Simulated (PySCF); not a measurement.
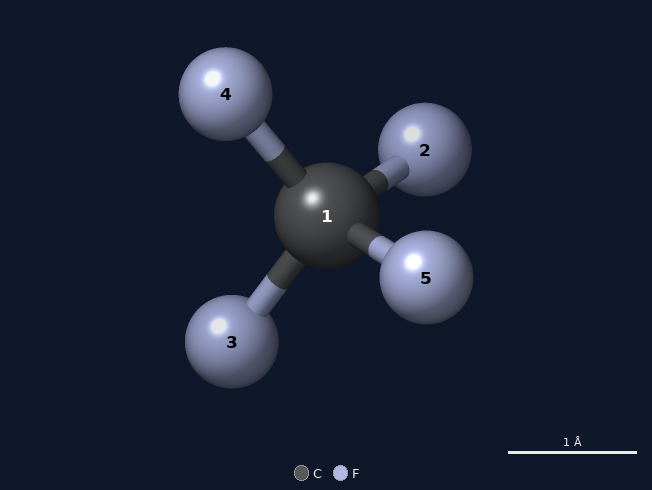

The view is orthographic, and the bar gives the scale. The geometry was computed by an optimisation with PBE/def2-TZVP.

Write Cartesian coordinates in Å in the frame of the picture: x to the right, y up, z towards the viewer, origin at the mean of the atomic positions.

```xyz
5
CF4
C    0.00   0.00   0.00
F    0.77   0.52  -0.97
F   -0.75  -0.99  -0.51
F   -0.80   0.95   0.50
F    0.78  -0.48   0.97
```

Run time: the calculation behind this (5 atoms in its input) needed 13 s of wall time on 4 threads (processor not recorded).
